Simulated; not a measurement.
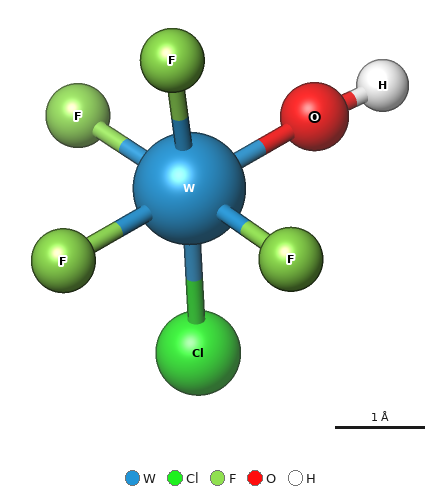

**Figure 1.** The input geometry (ball-and-stick view, seen at a tilt). Sticks mark near contacts.

Run report: WHClOF4, molecular dynamics (part 1 of 4)

System: WHClOF4.
Method: RKS PBE/def2-SVP.

It belongs to a series of runs on one base structure; here: dynamics from the start.

### What the program printed
```
Engine: dft, aarch64-unknown-linux-gnu
Functional definition: PBE
  parameter kappa = 0.804
  parameter beta = 0.06672455060314922
  exchange = pbe_x(kappa = kappa, mu = beta*pi^2/3)
  correlation = pbe_c(beta = beta)
1295 factors; their error is unknown
mean field evaluation 1: about -27241.8029 eV, gradient 9.2e1 eV
mean field evaluation 2: about -27002.4261 eV, gradient 3.2e2 eV
mean field evaluation 4: about -27254.3736 eV, gradient 3.8e1 eV
mean field evaluation 8: about -27256.8852 eV, gradient 5.1e-1 eV
mean field evaluation 16: about -27256.8120 eV, gradient 1.4e-3 eV
mean field -27256.81195777 eV, -1001.6693641175 hartree, gradient 4.4e-5 eV, S^2 0.000000; 0 other end points of the search recorded, 0 dependent functions left out
the calculation of the forces begins
reference -27256.81202883 eV, -1001.6693667289 hartree; 38, 38 occupied and 87, 87 virtual orbitals, 1295 factors
md step     0: t =     0.00 fs  T =   262.5 K  F+E_penalty+E_count = -27256.81195777 eV  E_kin = 0.271446 eV  (33 SCF iters)
these checks for a lower state are left out or cut short: starts, cluster_reference, orbital_swaps, neighbouring_geometries, increment
1295 factors; their error is unknown
mean field -27256.81081272 eV, -1001.6693220374 hartree, gradient 2.7e-5 eV, S^2 0.000000; 0 other end points of the search recorded, 0 dependent functions left out
the calculation of the forces begins
reference -27256.81088376 eV, -1001.6693246483 hartree; 38, 38 occupied and 87, 87 virtual orbitals, 1295 factors
md step     1: t =     0.50 fs  T =   270.6 K  F+E_penalty+E_count = -27256.81081272 eV  E_kin = 0.279807 eV  (33 SCF iters)
[... from here on the SCF iterations and repeated set-up lines of each step are left out, up to the last step ...]
md step     2: t =     1.00 fs  T =   254.0 K  F+E_penalty+E_count = -27256.80725327 eV  E_kin = 0.262633 eV  (33 SCF iters)
md step     3: t =     1.50 fs  T =   250.6 K  F+E_penalty+E_count = -27256.80376793 eV  E_kin = 0.259141 eV  (33 SCF iters)
md step     4: t =     2.00 fs  T =   278.4 K  F+E_penalty+E_count = -27256.80033437 eV  E_kin = 0.287899 eV  (33 SCF iters)
md step     5: t =     2.50 fs  T =   281.1 K  F+E_penalty+E_count = -27256.79638950 eV  E_kin = 0.290671 eV  (33 SCF iters)
md step     6: t =     3.00 fs  T =   287.6 K  F+E_penalty+E_count = -27256.79204072 eV  E_kin = 0.297441 eV  (33 SCF iters)
md step     7: t =     3.50 fs  T =   308.2 K  F+E_penalty+E_count = -27256.78635216 eV  E_kin = 0.318735 eV  (33 SCF iters)
md step     8: t =     4.00 fs  T =   272.3 K  F+E_penalty+E_count = -27256.77867168 eV  E_kin = 0.281541 eV  (33 SCF iters)
md step     9: t =     4.50 fs  T =   267.6 K  F+E_penalty+E_count = -27256.76916089 eV  E_kin = 0.276670 eV  (33 SCF iters)
md step    10: t =     5.00 fs  T =   247.1 K  F+E_penalty+E_count = -27256.75907098 eV  E_kin = 0.255471 eV  (33 SCF iters)
md step    11: t =     5.50 fs  T =   239.7 K  F+E_penalty+E_count = -27256.74930745 eV  E_kin = 0.247907 eV  (33 SCF iters)
md step    12: t =     6.00 fs  T =   212.1 K  F+E_penalty+E_count = -27256.74058228 eV  E_kin = 0.219370 eV  (33 SCF iters)
md step    13: t =     6.50 fs  T =   240.8 K  F+E_penalty+E_count = -27256.73329571 eV  E_kin = 0.248999 eV  (31 SCF iters)
md step    14: t =     7.00 fs  T =   264.4 K  F+E_penalty+E_count = -27256.72543616 eV  E_kin = 0.273439 eV  (31 SCF iters)
md step    15: t =     7.50 fs  T =   267.6 K  F+E_penalty+E_count = -27256.71691998 eV  E_kin = 0.276757 eV  (32 SCF iters)
md step    16: t =     8.00 fs  T =   276.8 K  F+E_penalty+E_count = -27256.71082653 eV  E_kin = 0.286221 eV  (31 SCF iters)
md step    17: t =     8.50 fs  T =   306.9 K  F+E_penalty+E_count = -27256.70620839 eV  E_kin = 0.317329 eV  (31 SCF iters)
md step    18: t =     9.00 fs  T =   250.7 K  F+E_penalty+E_count = -27256.70099092 eV  E_kin = 0.259207 eV  (31 SCF iters)
md step    19: t =     9.50 fs  T =   288.4 K  F+E_penalty+E_count = -27256.69471869 eV  E_kin = 0.298250 eV  (32 SCF iters)
md step    20: t =    10.00 fs  T =   281.1 K  F+E_penalty+E_count = -27256.68811984 eV  E_kin = 0.290650 eV  (35 SCF iters)
md step    21: t =    10.50 fs  T =   263.2 K  F+E_penalty+E_count = -27256.68254394 eV  E_kin = 0.272211 eV  (32 SCF iters)
md step    22: t =    11.00 fs  T =   264.6 K  F+E_penalty+E_count = -27256.67782574 eV  E_kin = 0.273596 eV  (33 SCF iters)
md step    23: t =    11.50 fs  T =   268.5 K  F+E_penalty+E_count = -27256.67425999 eV  E_kin = 0.277678 eV  (33 SCF iters)
md step    24: t =    12.00 fs  T =   258.3 K  F+E_penalty+E_count = -27256.67191411 eV  E_kin = 0.267128 eV  (33 SCF iters)
md step    25: t =    12.50 fs  T =   311.2 K  F+E_penalty+E_count = -27256.66977934 eV  E_kin = 0.321784 eV  (33 SCF iters)
md step    26: t =    13.00 fs  T =   336.9 K  F+E_penalty+E_count = -27256.66705338 eV  E_kin = 0.348358 eV  (33 SCF iters)
md step    27: t =    13.50 fs  T =   344.2 K  F+E_penalty+E_count = -27256.66525747 eV  E_kin = 0.355925 eV  (33 SCF iters)
md step    28: t =    14.00 fs  T =   332.3 K  F+E_penalty+E_count = -27256.66570918 eV  E_kin = 0.343616 eV  (33 SCF iters)
md step    29: t =    14.50 fs  T =   337.9 K  F+E_penalty+E_count = -27256.66940705 eV  E_kin = 0.349397 eV  (33 SCF iters)
md step    30: t =    15.00 fs  T =   323.0 K  F+E_penalty+E_count = -27256.67205416 eV  E_kin = 0.334035 eV  (33 SCF iters)
md step    31: t =    15.50 fs  T =   319.7 K  F+E_penalty+E_count = -27256.67253820 eV  E_kin = 0.330623 eV  (33 SCF iters)
md step    32: t =    16.00 fs  T =   362.1 K  F+E_penalty+E_count = -27256.67151315 eV  E_kin = 0.374408 eV  (33 SCF iters)
md step    33: t =    16.50 fs  T =   321.8 K  F+E_penalty+E_count = -27256.66793074 eV  E_kin = 0.332724 eV  (33 SCF iters)
md step    34: t =    17.00 fs  T =   322.9 K  F+E_penalty+E_count = -27256.66328893 eV  E_kin = 0.333905 eV  (33 SCF iters)
md step    35: t =    17.50 fs  T =   323.8 K  F+E_penalty+E_count = -27256.65801387 eV  E_kin = 0.334844 eV  (33 SCF iters)
md step    36: t =    18.00 fs  T =   300.1 K  F+E_penalty+E_count = -27256.65084444 eV  E_kin = 0.310300 eV  (33 SCF iters)
md step    37: t =    18.50 fs  T =   309.8 K  F+E_penalty+E_count = -27256.64292546 eV  E_kin = 0.320369 eV  (33 SCF iters)
md step    38: t =    19.00 fs  T =   289.1 K  F+E_penalty+E_count = -27256.63487336 eV  E_kin = 0.298924 eV  (31 SCF iters)
md step    39: t =    19.50 fs  T =   287.9 K  F+E_penalty+E_count = -27256.62640083 eV  E_kin = 0.297725 eV  (32 SCF iters)
md step    40: t =    20.00 fs  T =   270.1 K  F+E_penalty+E_count = -27256.61828660 eV  E_kin = 0.279273 eV  (32 SCF iters)
md step    41: t =    20.50 fs  T =   288.2 K  F+E_penalty+E_count = -27256.61070978 eV  E_kin = 0.298060 eV  (33 SCF iters)
md step    42: t =    21.00 fs  T =   277.7 K  F+E_penalty+E_count = -27256.60367158 eV  E_kin = 0.287193 eV  (35 SCF iters)
md step    43: t =    21.50 fs  T =   263.8 K  F+E_penalty+E_count = -27256.59691606 eV  E_kin = 0.272789 eV  (33 SCF iters)
md step    44: t =    22.00 fs  T =   309.1 K  F+E_penalty+E_count = -27256.58871088 eV  E_kin = 0.319656 eV  (33 SCF iters)
md step    45: t =    22.50 fs  T =   304.8 K  F+E_penalty+E_count = -27256.57769741 eV  E_kin = 0.315216 eV  (33 SCF iters)
md step    46: t =    23.00 fs  T =   292.0 K  F+E_penalty+E_count = -27256.56607483 eV  E_kin = 0.301902 eV  (33 SCF iters)
md step    47: t =    23.50 fs  T =   366.6 K  F+E_penalty+E_count = -27256.55888564 eV  E_kin = 0.379085 eV  (32 SCF iters)
md step    48: t =    24.00 fs  T =   388.2 K  F+E_penalty+E_count = -27256.55609833 eV  E_kin = 0.401468 eV  (33 SCF iters)
md step    49: t =    24.50 fs  T =   382.7 K  F+E_penalty+E_count = -27256.55354681 eV  E_kin = 0.395760 eV  (32 SCF iters)
md step    50: t =    25.00 fs  T =   413.4 K  F+E_penalty+E_count = -27256.54923161 eV  E_kin = 0.427517 eV  (33 SCF iters)
md step    51: t =    25.50 fs  T =   418.6 K  F+E_penalty+E_count = -27256.54351092 eV  E_kin = 0.432843 eV  (33 SCF iters)
md step    52: t =    26.00 fs  T =   395.5 K  F+E_penalty+E_count = -27256.53620540 eV  E_kin = 0.409000 eV  (32 SCF iters)
md step    53: t =    26.50 fs  T =   401.6 K  F+E_penalty+E_count = -27256.52850033 eV  E_kin = 0.415328 eV  (33 SCF iters)
md step    54: t =    27.00 fs  T =   430.5 K  F+E_penalty+E_count = -27256.52228602 eV  E_kin = 0.445157 eV  (33 SCF iters)
md step    55: t =    27.50 fs  T =   415.0 K  F+E_penalty+E_count = -27256.51868411 eV  E_kin = 0.429118 eV  (34 SCF iters)
md step    56: t =    28.00 fs  T =   410.2 K  F+E_penalty+E_count = -27256.51734422 eV  E_kin = 0.424194 eV  (34 SCF iters)
md step    57: t =    28.50 fs  T =   367.2 K  F+E_penalty+E_count = -27256.51656418 eV  E_kin = 0.379693 eV  (34 SCF iters)
md step    58: t =    29.00 fs  T =   355.3 K  F+E_penalty+E_count = -27256.51574942 eV  E_kin = 0.367408 eV  (33 SCF iters)
md step    59: t =    29.50 fs  T =   353.4 K  F+E_penalty+E_count = -27256.51421645 eV  E_kin = 0.365443 eV  (33 SCF iters)
md step    60: t =    30.00 fs  T =   382.3 K  F+E_penalty+E_count = -27256.51151705 eV  E_kin = 0.395285 eV  (33 SCF iters)
md step    61: t =    30.50 fs  T =   409.3 K  F+E_penalty+E_count = -27256.50968287 eV  E_kin = 0.423268 eV  (32 SCF iters)
md step    62: t =    31.00 fs  T =   416.1 K  F+E_penalty+E_count = -27256.51076002 eV  E_kin = 0.430245 eV  (32 SCF iters)
md step    63: t =    31.50 fs  T =   375.3 K  F+E_penalty+E_count = -27256.51370552 eV  E_kin = 0.388081 eV  (33 SCF iters)
md step    64: t =    32.00 fs  T =   392.1 K  F+E_penalty+E_count = -27256.51692619 eV  E_kin = 0.405433 eV  (36 SCF iters)
md step    65: t =    32.50 fs  T =   400.0 K  F+E_penalty+E_count = -27256.51853273 eV  E_kin = 0.413631 eV  (31 SCF iters)
md step    66: t =    33.00 fs  T =   414.9 K  F+E_penalty+E_count = -27256.51779449 eV  E_kin = 0.429019 eV  (31 SCF iters)
md step    67: t =    33.50 fs  T =   397.1 K  F+E_penalty+E_count = -27256.51450740 eV  E_kin = 0.410606 eV  (32 SCF iters)
md step    68: t =    34.00 fs  T =   392.0 K  F+E_penalty+E_count = -27256.50837289 eV  E_kin = 0.405378 eV  (33 SCF iters)
md step    69: t =    34.50 fs  T =   341.7 K  F+E_penalty+E_count = -27256.50281373 eV  E_kin = 0.353355 eV  (31 SCF iters)
md step    70: t =    35.00 fs  T =   383.7 K  F+E_penalty+E_count = -27256.50024063 eV  E_kin = 0.396740 eV  (31 SCF iters)
md step    71: t =    35.50 fs  T =   376.2 K  F+E_penalty+E_count = -27256.49813156 eV  E_kin = 0.388986 eV  (31 SCF iters)
md step    72: t =    36.00 fs  T =   349.4 K  F+E_penalty+E_count = -27256.49648968 eV  E_kin = 0.361297 eV  (31 SCF iters)
md step    73: t =    36.50 fs  T =   356.5 K  F+E_penalty+E_count = -27256.49631637 eV  E_kin = 0.368634 eV  (32 SCF iters)
md step    74: t =    37.00 fs  T =   317.1 K  F+E_penalty+E_count = -27256.49626714 eV  E_kin = 0.327907 eV  (31 SCF iters)
md step    75: t =    37.50 fs  T =   267.9 K  F+E_penalty+E_count = -27256.49603345 eV  E_kin = 0.277009 eV  (32 SCF iters)
md step    76: t =    38.00 fs  T =   267.2 K  F+E_penalty+E_count = -27256.49626283 eV  E_kin = 0.276327 eV  (32 SCF iters)
md step    77: t =    38.50 fs  T =   240.0 K  F+E_penalty+E_count = -27256.49486997 eV  E_kin = 0.248166 eV  (32 SCF iters)
md step    78: t =    39.00 fs  T =   254.6 K  F+E_penalty+E_count = -27256.49160114 eV  E_kin = 0.263266 eV  (32 SCF iters)
md step    79: t =    39.50 fs  T =   224.9 K  F+E_penalty+E_count = -27256.48805503 eV  E_kin = 0.232544 eV  (32 SCF iters)
md step    80: t =    40.00 fs  T =   269.6 K  F+E_penalty+E_count = -27256.48568383 eV  E_kin = 0.278836 eV  (32 SCF iters)
md step    81: t =    40.50 fs  T =   271.5 K  F+E_penalty+E_count = -27256.48551666 eV  E_kin = 0.280716 eV  (31 SCF iters)
md step    82: t =    41.00 fs  T =   303.3 K  F+E_penalty+E_count = -27256.48848750 eV  E_kin = 0.313601 eV  (31 SCF iters)
md step    83: t =    41.50 fs  T =   310.1 K  F+E_penalty+E_count = -27256.49460324 eV  E_kin = 0.320717 eV  (32 SCF iters)
md step    84: t =    42.00 fs  T =   281.8 K  F+E_penalty+E_count = -27256.50172026 eV  E_kin = 0.291379 eV  (31 SCF iters)
md step    85: t =    42.50 fs  T =   276.5 K  F+E_penalty+E_count = -27256.50798814 eV  E_kin = 0.285932 eV  (32 SCF iters)
md step    86: t =    43.00 fs  T =   298.1 K  F+E_penalty+E_count = -27256.50906772 eV  E_kin = 0.308307 eV  (32 SCF iters)
md step    87: t =    43.50 fs  T =   370.0 K  F+E_penalty+E_count = -27256.50286145 eV  E_kin = 0.382620 eV  (34 SCF iters)
md step    88: t =    44.00 fs  T =   356.5 K  F+E_penalty+E_count = -27256.49379938 eV  E_kin = 0.368654 eV  (33 SCF iters)
md step    89: t =    44.50 fs  T =   327.9 K  F+E_penalty+E_count = -27256.48744721 eV  E_kin = 0.339088 eV  (33 SCF iters)
md step    90: t =    45.00 fs  T =   276.1 K  F+E_penalty+E_count = -27256.48790998 eV  E_kin = 0.285458 eV  (33 SCF iters)
md step    91: t =    45.50 fs  T =   336.4 K  F+E_penalty+E_count = -27256.50187922 eV  E_kin = 0.347890 eV  (33 SCF iters)
md step    92: t =    46.00 fs  T =   355.1 K  F+E_penalty+E_count = -27256.52460987 eV  E_kin = 0.367196 eV  (33 SCF iters)
md step    93: t =    46.50 fs  T =   353.5 K  F+E_penalty+E_count = -27256.54482691 eV  E_kin = 0.365524 eV  (33 SCF iters)
md step    94: t =    47.00 fs  T =   317.6 K  F+E_penalty+E_count = -27256.55649988 eV  E_kin = 0.328415 eV  (34 SCF iters)
md step    95: t =    47.50 fs  T =   298.7 K  F+E_penalty+E_count = -27256.55659228 eV  E_kin = 0.308897 eV  (34 SCF iters)
md step    96: t =    48.00 fs  T =   303.8 K  F+E_penalty+E_count = -27256.54809716 eV  E_kin = 0.314185 eV  (33 SCF iters)
md step    97: t =    48.50 fs  T =   299.3 K  F+E_penalty+E_count = -27256.54197961 eV  E_kin = 0.309533 eV  (33 SCF iters)
md step    98: t =    49.00 fs  T =   286.2 K  F+E_penalty+E_count = -27256.54339150 eV  E_kin = 0.296003 eV  (34 SCF iters)
md step    99: t =    49.50 fs  T =   291.5 K  F+E_penalty+E_count = -27256.55142621 eV  E_kin = 0.301462 eV  (33 SCF iters)
md step   100: t =    50.00 fs  T =   343.4 K  F+E_penalty+E_count = -27256.56556039 eV  E_kin = 0.355071 eV  (33 SCF iters)
md step   101: t =    50.50 fs  T =   305.8 K  F+E_penalty+E_count = -27256.57856448 eV  E_kin = 0.316246 eV  (33 SCF iters)
md step   102: t =    51.00 fs  T =   313.9 K  F+E_penalty+E_count = -27256.58468291 eV  E_kin = 0.324558 eV  (34 SCF iters)
md step   103: t =    51.50 fs  T =   300.1 K  F+E_penalty+E_count = -27256.58417176 eV  E_kin = 0.310284 eV  (34 SCF iters)
md step   104: t =    52.00 fs  T =   286.4 K  F+E_penalty+E_count = -27256.58077221 eV  E_kin = 0.296179 eV  (34 SCF iters)
md step   105: t =    52.50 fs  T =   261.0 K  F+E_penalty+E_count = -27256.57750962 eV  E_kin = 0.269844 eV  (34 SCF iters)
md step   106: t =    53.00 fs  T =   261.3 K  F+E_penalty+E_count = -27256.57577883 eV  E_kin = 0.270253 eV  (34 SCF iters)
md step   107: t =    53.50 fs  T =   269.5 K  F+E_penalty+E_count = -27256.57742381 eV  E_kin = 0.278658 eV  (34 SCF iters)
md step   108: t =    54.00 fs  T =   262.8 K  F+E_penalty+E_count = -27256.58496282 eV  E_kin = 0.271798 eV  (35 SCF iters)
md step   109: t =    54.50 fs  T =   293.2 K  F+E_penalty+E_count = -27256.59858743 eV  E_kin = 0.303184 eV  (34 SCF iters)
md step   110: t =    55.00 fs  T =   309.3 K  F+E_penalty+E_count = -27256.61131796 eV  E_kin = 0.319814 eV  (34 SCF iters)
md step   111: t =    55.50 fs  T =   313.1 K  F+E_penalty+E_count = -27256.61675931 eV  E_kin = 0.323815 eV  (34 SCF iters)
md step   112: t =    56.00 fs  T =   335.1 K  F+E_penalty+E_count = -27256.61401745 eV  E_kin = 0.346572 eV  (34 SCF iters)
md step   113: t =    56.50 fs  T =   311.6 K  F+E_penalty+E_count = -27256.60508564 eV  E_kin = 0.322206 eV  (34 SCF iters)
md step   114: t =    57.00 fs  T =   265.7 K  F+E_penalty+E_count = -27256.59491093 eV  E_kin = 0.274790 eV  (34 SCF iters)
md step   115: t =    57.50 fs  T =   265.6 K  F+E_penalty+E_count = -27256.59142350 eV  E_kin = 0.274646 eV  (34 SCF iters)
md step   116: t =    58.00 fs  T =   261.8 K  F+E_penalty+E_count = -27256.60020748 eV  E_kin = 0.270770 eV  (34 SCF iters)
md step   117: t =    58.50 fs  T =   260.7 K  F+E_penalty+E_count = -27256.61949505 eV  E_kin = 0.269607 eV  (34 SCF iters)
md step   118: t =    59.00 fs  T =   297.1 K  F+E_penalty+E_count = -27256.64298654 eV  E_kin = 0.307192 eV  (34 SCF iters)
md step   119: t =    59.50 fs  T =   310.3 K  F+E_penalty+E_count = -27256.66021862 eV  E_kin = 0.320889 eV  (33 SCF iters)
md step   120: t =    60.00 fs  T =   385.2 K  F+E_penalty+E_count = -27256.66626428 eV  E_kin = 0.398280 eV  (33 SCF iters)
md step   121: t =    60.50 fs  T =   408.7 K  F+E_penalty+E_count = -27256.65878089 eV  E_kin = 0.422635 eV  (33 SCF iters)
md step   122: t =    61.00 fs  T =   417.7 K  F+E_penalty+E_count = -27256.64250410 eV  E_kin = 0.431966 eV  (33 SCF iters)
md step   123: t =    61.50 fs  T =   338.7 K  F+E_penalty+E_count = -27256.63111264 eV  E_kin = 0.350215 eV  (33 SCF iters)
md step   124: t =    62.00 fs  T =   291.7 K  F+E_penalty+E_count = -27256.62998615 eV  E_kin = 0.301610 eV  (33 SCF iters)
md step   125: t =    62.50 fs  T =   277.9 K  F+E_penalty+E_count = -27256.64270023 eV  E_kin = 0.287401 eV  (32 SCF iters)
md step   126: t =    63.00 fs  T =   287.9 K  F+E_penalty+E_count = -27256.66575710 eV  E_kin = 0.297691 eV  (33 SCF iters)
md step   127: t =    63.50 fs  T =   286.3 K  F+E_penalty+E_count = -27256.69219631 eV  E_kin = 0.296056 eV  (33 SCF iters)
md step   128: t =    64.00 fs  T =   300.5 K  F+E_penalty+E_count = -27256.71282253 eV  E_kin = 0.310782 eV  (33 SCF iters)
md step   129: t =    64.50 fs  T =   286.5 K  F+E_penalty+E_count = -27256.71908161 eV  E_kin = 0.296264 eV  (36 SCF iters)
md step   130: t =    65.00 fs  T =   235.4 K  F+E_penalty+E_count = -27256.71195863 eV  E_kin = 0.243432 eV  (33 SCF iters)
md step   131: t =    65.50 fs  T =   219.8 K  F+E_penalty+E_count = -27256.69908187 eV  E_kin = 0.227286 eV  (33 SCF iters)
md step   132: t =    66.00 fs  T =   203.0 K  F+E_penalty+E_count = -27256.69138929 eV  E_kin = 0.209950 eV  (33 SCF iters)
md step   133: t =    66.50 fs  T =   222.7 K  F+E_penalty+E_count = -27256.69569897 eV  E_kin = 0.230292 eV  (34 SCF iters)
md step   134: t =    67.00 fs  T =   254.4 K  F+E_penalty+E_count = -27256.70828953 eV  E_kin = 0.263081 eV  (34 SCF iters)
md step   135: t =    67.50 fs  T =   257.0 K  F+E_penalty+E_count = -27256.72284425 eV  E_kin = 0.265779 eV  (34 SCF iters)
md step   136: t =    68.00 fs  T =   276.1 K  F+E_penalty+E_count = -27256.73124552 eV  E_kin = 0.285516 eV  (34 SCF iters)
md step   137: t =    68.50 fs  T =   249.0 K  F+E_penalty+E_count = -27256.73071573 eV  E_kin = 0.257490 eV  (33 SCF iters)
md step   138: t =    69.00 fs  T =   240.4 K  F+E_penalty+E_count = -27256.72458369 eV  E_kin = 0.248566 eV  (32 SCF iters)
md step   139: t =    69.50 fs  T =   252.5 K  F+E_penalty+E_count = -27256.71669403 eV  E_kin = 0.261110 eV  (33 SCF iters)
md step   140: t =    70.00 fs  T =   304.5 K  F+E_penalty+E_count = -27256.71113971 eV  E_kin = 0.314870 eV  (33 SCF iters)
md step   141: t =    70.50 fs  T =   305.1 K  F+E_penalty+E_count = -27256.70897765 eV  E_kin = 0.315533 eV  (33 SCF iters)
md step   142: t =    71.00 fs  T =   325.0 K  F+E_penalty+E_count = -27256.70717369 eV  E_kin = 0.336087 eV  (33 SCF iters)
md step   143: t =    71.50 fs  T =   339.1 K  F+E_penalty+E_count = -27256.70569567 eV  E_kin = 0.350707 eV  (33 SCF iters)
md step   144: t =    72.00 fs  T =   343.5 K  F+E_penalty+E_count = -27256.70636781 eV  E_kin = 0.355205 eV  (32 SCF iters)
md step   145: t =    72.50 fs  T =   341.5 K  F+E_penalty+E_count = -27256.71170578 eV  E_kin = 0.353181 eV  (32 SCF iters)
md step   146: t =    73.00 fs  T =   339.8 K  F+E_penalty+E_count = -27256.71885335 eV  E_kin = 0.351378 eV  (33 SCF iters)
md step   147: t =    73.50 fs  T =   330.6 K  F+E_penalty+E_count = -27256.71975898 eV  E_kin = 0.341889 eV  (33 SCF iters)
md step   148: t =    74.00 fs  T =   275.1 K  F+E_penalty+E_count = -27256.71395757 eV  E_kin = 0.284436 eV  (32 SCF iters)
md step   149: t =    74.50 fs  T =   276.2 K  F+E_penalty+E_count = -27256.70188522 eV  E_kin = 0.285600 eV  (32 SCF iters)
md step   150: t =    75.00 fs  T =   260.0 K  F+E_penalty+E_count = -27256.68467654 eV  E_kin = 0.268905 eV  (32 SCF iters)
md step   151: t =    75.50 fs  T =   280.4 K  F+E_penalty+E_count = -27256.66786979 eV  E_kin = 0.289957 eV  (35 SCF iters)
md step   152: t =    76.00 fs  T =   269.0 K  F+E_penalty+E_count = -27256.65789718 eV  E_kin = 0.278132 eV  (32 SCF iters)
md step   153: t =    76.50 fs  T =   313.2 K  F+E_penalty+E_count = -27256.66028459 eV  E_kin = 0.323877 eV  (33 SCF iters)
md step   154: t =    77.00 fs  T =   311.0 K  F+E_penalty+E_count = -27256.66750323 eV  E_kin = 0.321643 eV  (32 SCF iters)
md step   155: t =    77.50 fs  T =   296.5 K  F+E_penalty+E_count = -27256.67383625 eV  E_kin = 0.306621 eV  (32 SCF iters)
md step   156: t =    78.00 fs  T =   295.4 K  F+E_penalty+E_count = -27256.67585584 eV  E_kin = 0.305508 eV  (32 SCF iters)
md step   157: t =    78.50 fs  T =   282.5 K  F+E_penalty+E_count = -27256.67189960 eV  E_kin = 0.292162 eV  (32 SCF iters)
md step   158: t =    79.00 fs  T =   266.3 K  F+E_penalty+E_count = -27256.66326549 eV  E_kin = 0.275350 eV  (33 SCF iters)
md step   159: t =    79.50 fs  T =   237.7 K  F+E_penalty+E_count = -27256.65130972 eV  E_kin = 0.245798 eV  (33 SCF iters)
md step   160: t =    80.00 fs  T =   226.4 K  F+E_penalty+E_count = -27256.64106393 eV  E_kin = 0.234078 eV  (33 SCF iters)
```

Time and hardware: the PBE/def2-SVP dynamics run behind this (8 atoms in its input) took 15 min on 4 threads of Arm Neoverse V2, with a peak memory of 0.19 GiB. The command was `dft run input.yaml --threads 4 --pin off --max-ram 5120MiB --backend cpu --events-out ev --progress --plain --runs-dir out`. The host was shared, so the time is rough. The program was a development build.
